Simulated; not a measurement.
# La2Pt6C: single-point calculation

The run: single-point calculation of La2Pt6C (slab, 9 atoms in the cell). Method and program: DFT, PBEsol, plane waves, PAW, no spin polarisation.

Figures and captions count atoms from 1; the log counts them from 0 in places.

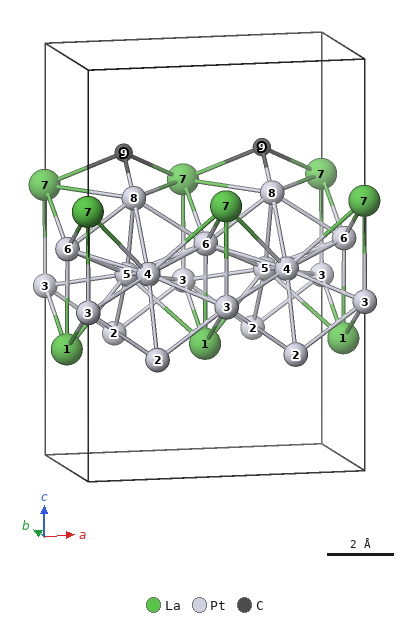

Figure 1. The structure (ball-and-stick view of the 2 × 1 repeat of the cell, with the vacuum cut short, seen slightly off an axis; atoms are numbered from 1 in the order of the input). An atom can appear more than once, as a periodic image.

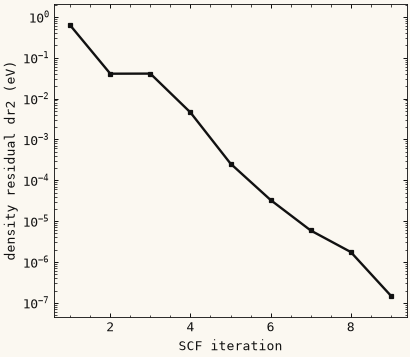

Figure 2. Convergence of the self-consistent field: density residual dr2 against the SCF iteration. The residual falls almost steadily, with no more than small rises.

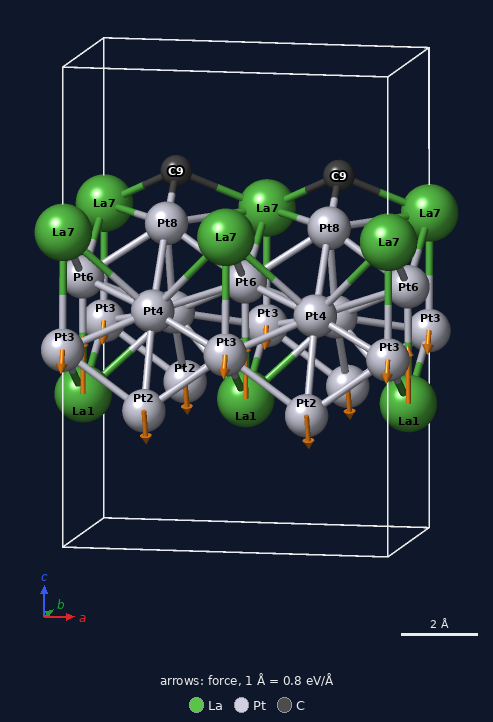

Figure 3. Forces on the atoms as orange arrows (ball-and-stick view of the 2 × 1 repeat of the cell, with the vacuum cut short, seen slightly off an axis; atoms are numbered from 1 in the order of the input); the smallest are left out. The largest act on La1 (1.25 eV/Å); Pt2 (0.80 eV/Å); Pt3 (0.53 eV/Å). The geometry is not a stationary point of this energy.

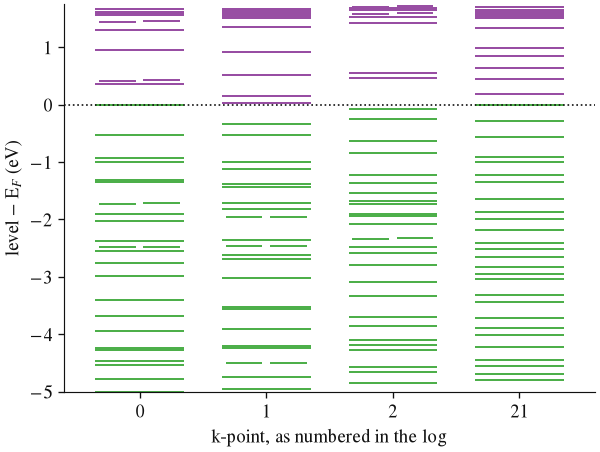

Figure 4. Kohn–Sham levels near the Fermi level (dotted) at the few k-points that the log prints; levels within 0.02 eV of each other stand side by side. The system is metallic on the full mesh.

These pictures come from the run below.

### Input
```yaml
crystal:
  lattice:
    - [4.3734319752, 0.0, 0.0]
    - [0.0, 5.3808102183, 0.0]
    - [0.0, 0.0, 23.659918342]
  atoms:
    - { symbol: La, position: [0.0, 0.5, 0.3592573684] }
    - { symbol: Pt, position: [0.5, 0.0, 0.3592573684] }
    - { symbol: Pt, position: [0.0, 0.0, 0.4249087409] }
    - { symbol: Pt, position: [0.5000698735, 0.2110435425, 0.4644775168] }
    - { symbol: Pt, position: [0.500130795, 0.7092132273, 0.4472256938] }
    - { symbol: Pt, position: [0.0001650406, 0.4834137518, 0.4913072513] }
    - { symbol: La, position: [0.0004604932, 0.0140144441, 0.5568983638] }
    - { symbol: Pt, position: [0.5002139877, 0.5473072564, 0.5522405865] }
    - { symbol: C, position: [0.5003836848, 0.785711827, 0.6036550314] }
kpoints:
  mp_grid: { grid: [7, 6, 1] }
hamiltonian:
  xc: pbesol
scf:
  occupations: { method: gaussian, width: 0.1 }
  convergence: { dr2_threshold: 1.0e-06 }
output:
  forces: true
  eigenvalues: true
efield:
  axis: 3
  dipole_correction: true
  ramp_width: 0.04
```

Run as:
```bash
dft run input.yaml --threads 4 --pin off --max-ram 10240MiB --backend cpu --events-out ev --progress --plain --runs-dir out
```

### Output
```
Warning: scf.convergence.dr2_threshold = 1e-6 eV is looser than this run's default, which is 1e-7 eV or tighter. The error in the forces grows as the threshold's square root, so leave the key out unless less accurate forces are enough
Engine: dft, aarch64-unknown-linux-gnu
Pseudopotentials: kind: paw
Pseudopotential: La, paw, valence charge 11, recommended cutoff 420 eV (normal), La.paw
Pseudopotential: Pt, paw, valence charge 18, recommended cutoff 420 eV (normal), Pt.paw
Pseudopotential: C, paw, valence charge 4, recommended cutoff 420 eV (normal), C.paw
Functional definition: PBEsol
  exchange = pbesol_x
  correlation = pbesol_c
Crystal: 9 atoms, lattice volume = 556.780 Å³
Basis set: ecut = 420 eV, 10881 PW (Γ), exchange–correlation on 60×72×320 points (8 copies of the dense FFT grid, shifted against one another)
Bands: 81, of which v1, the nominal top of the filled ones, is band 67 counted from 1 (66 counted from 0)
Symmetry: 1 space group operations
Space group: P1 (ITA 1), of the structure as read, at distance tolerance 8.2e-5 Å
k-points: 22 of 42 (time reversal used)
Non-local potential: La, projectors of the file, l = 0: 3, l = 1: 2, l = 2: 2, l = 3: 3
Non-local potential: Pt, projectors of the file, l = 0: 3, l = 1: 2, l = 2: 2, l = 3: 1
Non-local potential: C, projectors of the file, l = 0: 2, l = 1: 2, l = 2: 1
PAW form: soft (Blöchl's): semilocal exchange-correlation on the pseudo side does not see the compensation charge
PAW frozen core: La, regenerated for the run's functional, and the local potential with it (the file was generated under x = pbe(κ = 0.804, μ = 0.2195149727645171), c = pbe(β = 0.06672455060314922))
PAW frozen core: Pt, regenerated for the run's functional, and the local potential with it (the file was generated under x = pbe(κ = 0.804, μ = 0.2195149727645171), c = pbe(β = 0.06672455060314922))
PAW frozen core: C, regenerated for the run's functional, and the local potential with it (the file was generated under x = pbe(κ = 0.804, μ = 0.2195149727645171), c = pbe(β = 0.06672455060314922))
PAW one-centre angular grid: La, 590 points (default); XC on 64 Gauss nodes
PAW one-centre angular grid: Pt, 590 points (default); XC on 64 Gauss nodes
PAW one-centre angular grid: C, 110 points (default); XC on 64 Gauss nodes
Initial density: superposition of atomic densities (neutral atoms: chi_scale 0, normalization atom), corrected by the library's trained network
Initial wavefunctions: pseudopotential atomic-orbital guess
Functional: x = pbesol(κ = 0.804, μ = 0.12345679012345678), c = pbesol(β = 0.046)
SCF iter   1: F=—  HF=-86872.521221 eV  |F-HF|=—  |Δ(HF+E_count)|=         —  Δρ=5.17e-3  dr2=6.24e-1  ethr=1.77e-3  p=-0.141 e·Å  D=-4.59e-2 V/Å  ΔV_dip=1.09 eV  dr2_dipole=1.60e-1  V_vac-E_F(+/−)=4.47/3.38 eV  ⟨swp⟩=8.5  Hψ=7867  notcnv=0
efield: sawtooth ramp at fractional position 0.9615 (placed from the atoms, in the widest stretch of the axis that holds none; the zero of the levels goes with the place), width 0.0400; the density the first Hamiltonian is built on has a dipole p = -0.141 e·Å; the dipole correction subtracts the counter field D = -4.59e-2 V/Å, which shifts the + side's vacuum level by +1.09 eV against the − side's; the planar-averaged density in the ramp window peaks in size at 5.5e-6 e/Å³
preconditioner: auto → LDOS  [metal: Δε(μ)=0.012 eV  Ē_g=6.788 eV  σ=0.100 eV  W_gap=0.07  n_scr=104 (ndim 8)  ℏωp=14.3 eV  f_vac=0.635  D(μ)=8.97/eV (n_scr^D=44)  β→1.0]
SCF iter   2: F=—  HF=-86872.508035 eV  |F-HF|=—  |Δ(HF+E_count)|=   1.32e-2  Δρ=2.52e-3  dr2=4.07e-2  ethr=4.65e-4  p=-0.143 e·Å  D=-4.65e-2 V/Å  ΔV_dip=1.10 eV  dr2_dipole=3.62e-4  V_vac-E_F(+/−)=4.46/3.36 eV  ⟨swp⟩=2.5  Hψ=3026  notcnv=0  defer=141
SCF iter   3: F=—  HF=-86872.507625 eV  |F-HF|=—  |Δ(HF+E_count)|=   4.11e-4  Δρ=1.83e-3  dr2=4.09e-2  ethr=3.03e-5  p=-0.144 e·Å  D=-4.67e-2 V/Å  ΔV_dip=1.11 eV  dr2_dipole=1.15e-3  V_vac-E_F(+/−)=4.47/3.37 eV  ⟨swp⟩=2.8  Hψ=3471  notcnv=0  defer=141
SCF iter   4: F=—  HF=-86872.501457 eV  |F-HF|=—  |Δ(HF+E_count)|=   6.17e-3  Δρ=6.51e-4  dr2=4.58e-3  ethr=3.03e-5  p=-0.148 e·Å  D=-4.81e-2 V/Å  ΔV_dip=1.14 eV  dr2_dipole=1.62e-5  V_vac-E_F(+/−)=4.48/3.34 eV  ⟨swp⟩=2.1  Hψ=2759  notcnv=0  defer=141
SCF iter   5: F=—  HF=-86872.500737 eV  |F-HF|=—  |Δ(HF+E_count)|=   7.20e-4  Δρ=1.53e-4  dr2=2.56e-4  ethr=3.42e-6  p=-0.148 e·Å  D=-4.82e-2 V/Å  ΔV_dip=1.14 eV  dr2_dipole=4.03e-7  V_vac-E_F(+/−)=4.49/3.35 eV  ⟨swp⟩=2.4  Hψ=2812  notcnv=0  defer=141
SCF iter   6: F=—  HF=-86872.500742 eV  |F-HF|=—  |Δ(HF+E_count)|=   4.49e-6  Δρ=4.57e-5  dr2=3.29e-5  ethr=1.91e-7  p=-0.150 e·Å  D=-4.87e-2 V/Å  ΔV_dip=1.15 eV  dr2_dipole=1.89e-6  V_vac-E_F(+/−)=4.49/3.34 eV  ⟨swp⟩=2.1  Hψ=3143  notcnv=0  defer=33
SCF iter   7: F=—  HF=-86872.500748 eV  |F-HF|=—  |Δ(HF+E_count)|=   6.12e-6  Δρ=1.89e-5  dr2=5.90e-6  ethr=2.45e-8  p=-0.151 e·Å  D=-4.91e-2 V/Å  ΔV_dip=1.16 eV  dr2_dipole=1.13e-6  V_vac-E_F(+/−)=4.50/3.33 eV  ⟨swp⟩=2.0  Hψ=2534  notcnv=0  defer=33
SCF iter   8: F=—  HF=-86872.500749 eV  |F-HF|=—  |Δ(HF+E_count)|=   7.30e-7  Δρ=9.79e-6  dr2=1.75e-6  ethr=4.40e-9  p=-0.151 e·Å  D=-4.92e-2 V/Å  ΔV_dip=1.16 eV  dr2_dipole=3.82e-9  V_vac-E_F(+/−)=4.50/3.33 eV  ⟨swp⟩=2.4  Hψ=2760  notcnv=0  defer=33
SCF iter   9: F=-86872.500749 eV  HF=-86872.500749 eV  |F-HF|=1.32e-7  |Δ(HF+E_count)|=   4.48e-7  Δρ=3.38e-6  dr2=1.49e-7  ethr=7.46e-10  p=-0.152 e·Å  D=-4.93e-2 V/Å  ΔV_dip=1.17 eV  dr2_dipole=1.08e-9  V_vac-E_F(+/−)=4.50/3.33 eV  ⟨swp⟩=15.7  Hψ=9245  notcnv=0
SCF 1 converged in 9 iterations: F = -86872.500749 eV  dr2 = 1.49e-7
  greatest PAW one-centre occupation: 1.000 electrons in one spin orbital (limit 2), on the Pt atom at site 7 (counted from 0), in its partial waves of l = 0
SCF converged after 9 iterations
Free energy (F): -86872.500749 eV
Harris-Foulkes:  -86872.500749 eV  (|F-HF|=1.32e-7)
Internal energy: -86872.456645 eV  (E = F + TS)
E sigma→0 (E₀):  -86872.478697 eV
Entropy (-TS):   -0.044104 eV (-4.900 meV/atom)
Fermi energy:    2.628849 eV
Dipole field:    D = -0.049322 V/Å  (p = -0.151761 e·Å, saw-weighted, corrected)
Work function:   Φ+ = 4.4960 eV   Φ− = 3.3291 eV
Levels:          The Fermi level and band energies are counted from a zero that moves with the ramp; work functions are not
--- Per-component energies (eV) ---
  E_band       = -3304.477960
  E_kinetic    = 4291.742107
  E_local      = -165166.482267  (includes V_loc(G=0)·N_el)
  E_nonlocal   = 1440.320988
  E_hartree    = 80091.843105
  E_xc         = -1881.361537
  E_vxc        = -2161.204986  (∫ρ·V_xc dr)
  E_paw        = -66653.197293  (= ΣΔE_a)
  E_vpaw       = -1889.304270  (= ΣTr[D̂ρ^β])
  E_aug_tail   = 0.001091  (compensation charges beyond the density's cutoff)
  E_efield     = 0.003743  (sawtooth field / dipole correction)
  E_vefield    = -3.158786  (∫n·V_field dr)
  E_ewald      = 61002.591412
  E_core_change = 2.082007  (= ΣΔE_core)
  E_smearing   = -0.044104  (= −TS)
  E_closure    = 0.000000  (closes the sum)
  Σ components = -86872.500749   (vs F -86872.500749, Δ=0.00e0)
--- Forces (eV/Å), atoms counted from 1 ---
  atom   1  La     0.00048221    -0.05175213     1.24402277
  atom   2  Pt    -0.00022879     0.25427266    -0.75578342
  atom   3  Pt     0.00488841    -0.19560841    -0.49575990
  atom   4  Pt     0.00067946     0.00165165    -0.00320809
  atom   5  Pt    -0.00183345    -0.00505569    -0.00095269
  atom   6  Pt    -0.00147280    -0.00153896    -0.00485309
  atom   7  La    -0.00198741     0.00015188     0.00244093
  atom   8  Pt    -0.00068647     0.00141437     0.01601277
  atom   9  C      0.00015567    -0.00363038    -0.00205884
  max |Σ_I F_I| component: 1.40e-4 eV/Å
--- Band table (eV; the first three rows and the last of 22) ---
  k-point 0: bands = ["-96.8579", "-95.9002", "-95.8189", "-95.8046", "-95.7211", "-94.8822", "-51.6349", "-50.8267", "-50.6925", "-50.3190", "-50.2903", "-50.1364", "-50.0924", "-50.0571", "-49.9566", "-49.9191", "-49.9160", "-49.8895", "-49.8336", "-49.8047", "-49.7887", "-49.1201", "-49.1048", "-49.0254", "-30.4570", "-30.0053", "-14.2724", "-14.0712", "-14.0280", "-13.8542", "-13.7651", "-13.6279", "-8.2891", "-5.8881", "-3.6676", "-3.3447", "-3.1017", "-2.8583", "-2.6561", "-2.6391", "-2.4969", "-2.3736", "-2.1594", "-1.9056", "-1.8448", "-1.6442", "-1.6201", "-1.3173", "-1.0626", "-0.7670", "-0.3555", "-0.1345", "0.0786", "0.1487", "0.1493", "0.2511", "0.6024", "0.7321", "0.9063", "0.9141", "1.2806", "1.3219", "1.6380", "1.6977", "2.0952", "2.6217", "2.9850", "3.0499", "3.0619", "3.5803", "3.9291", "4.0723", "4.0850", "4.1841", "4.2221", "4.2434", "4.2940", "4.4005", "4.4873", "4.5546", "4.6331"]
  k-point 1: bands = ["-96.8579", "-95.9000", "-95.8192", "-95.8045", "-95.7211", "-94.8822", "-51.6349", "-50.8267", "-50.6924", "-50.3116", "-50.2770", "-50.1623", "-50.0954", "-50.0340", "-49.9590", "-49.9208", "-49.9129", "-49.8941", "-49.8341", "-49.8173", "-49.7858", "-49.1200", "-49.1048", "-49.0253", "-30.4565", "-30.0048", "-14.2689", "-14.0844", "-14.0293", "-13.8549", "-13.7774", "-13.6300", "-8.2497", "-5.7525", "-3.6802", "-3.4538", "-3.0521", "-2.7547", "-2.6670", "-2.6500", "-2.4623", "-2.3228", "-2.1165", "-1.8695", "-1.8675", "-1.6170", "-1.5838", "-1.2791", "-0.9288", "-0.8925", "-0.3929", "-0.0525", "0.0101", "0.1676", "0.1716", "0.2623", "0.6698", "0.6786", "0.8088", "0.9167", "1.1878", "1.2460", "1.5051", "1.6263", "2.1087", "2.2974", "2.6560", "2.7756", "3.1487", "3.5429", "3.9856", "4.1384", "4.1611", "4.1935", "4.2246", "4.2619", "4.2881", "4.3788", "4.5289", "4.5301", "4.6426"]
  k-point 2: bands = ["-96.8579", "-95.8996", "-95.8198", "-95.8044", "-95.7211", "-94.8822", "-51.6348", "-50.8266", "-50.6923", "-50.2909", "-50.2462", "-50.2057", "-50.1043", "-49.9995", "-49.9641", "-49.9248", "-49.9071", "-49.9059", "-49.8380", "-49.8347", "-49.7847", "-49.1199", "-49.1048", "-49.0253", "-30.4557", "-30.0038", "-14.2613", "-14.1107", "-14.0320", "-13.8622", "-13.7959", "-13.6341", "-8.1730", "-5.3633", "-4.1310", "-3.2989", "-2.9496", "-2.7921", "-2.6822", "-2.4582", "-2.4265", "-2.2195", "-2.0223", "-1.9468", "-1.6467", "-1.5637", "-1.4684", "-1.2226", "-1.0697", "-0.6973", "-0.4700", "-0.1592", "0.0354", "0.1563", "0.2885", "0.3048", "0.5507", "0.6904", "0.7155", "0.9045", "0.9488", "1.0850", "1.2559", "1.4069", "1.7933", "2.0021", "2.3711", "2.5564", "3.0969", "3.1809", "4.0434", "4.1603", "4.2068", "4.2255", "4.2756", "4.3102", "4.3363", "4.3455", "4.5537", "4.6284", "4.6889"]
  k-point 21: bands = ["-96.8578", "-95.8990", "-95.8136", "-95.8096", "-95.7226", "-94.8823", "-51.6399", "-50.8093", "-50.6998", "-50.3631", "-50.1935", "-50.1505", "-50.1127", "-50.0839", "-49.9980", "-49.9278", "-49.8953", "-49.8693", "-49.8191", "-49.8113", "-49.7869", "-49.1188", "-49.1063", "-49.0234", "-30.4474", "-29.9935", "-14.2450", "-14.2157", "-14.0678", "-13.9385", "-13.8051", "-13.7457", "-8.0425", "-4.5340", "-4.3030", "-3.4935", "-3.0780", "-2.9431", "-2.5283", "-2.4395", "-2.1655", "-2.0732", "-1.9202", "-1.8123", "-1.5944", "-1.3810", "-1.2586", "-1.0933", "-0.8172", "-0.6946", "-0.4082", "-0.3140", "-0.1915", "-0.0250", "0.1079", "0.2171", "0.4531", "0.6382", "0.7568", "0.9823", "1.2797", "1.4111", "1.6371", "1.7105", "2.0568", "2.3391", "2.6174", "2.8162", "3.0827", "3.2706", "3.4689", "3.6106", "3.9690", "4.1319", "4.1719", "4.2149", "4.2520", "4.2860", "4.3245", "4.3808", "4.4243"]
```

### Results in brief

```json
{"quantity": "outcome", "value": "converged"}
{"quantity": "electrons treated", "value": "134"}
{"quantity": "free energy", "value": "−86872.5007 eV"}
{"quantity": "Fermi energy", "value": "2.629 eV"}
{"quantity": "gap on the k-point mesh", "value": "none (metallic)"}
{"quantity": "largest force (length of the vector)", "value": "1.245 eV/Å"}
{"quantity": "hardware", "value": "4 threads of Arm Neoverse V2, 24 GiB of memory available, shared host"}
{"quantity": "wall time", "value": "27 s (CPU time 1.8 min)"}
{"quantity": "peak memory", "value": "1.5 GiB"}
```

### Notes

Settings chosen away from the usual ones: scf.convergence.dr2_threshold set to 1e-06; basis.ecutwfc removed. Warnings of the run: the SCF threshold is loose for the printed forces. Spin–orbit coupling is left out, which matters for Pt.
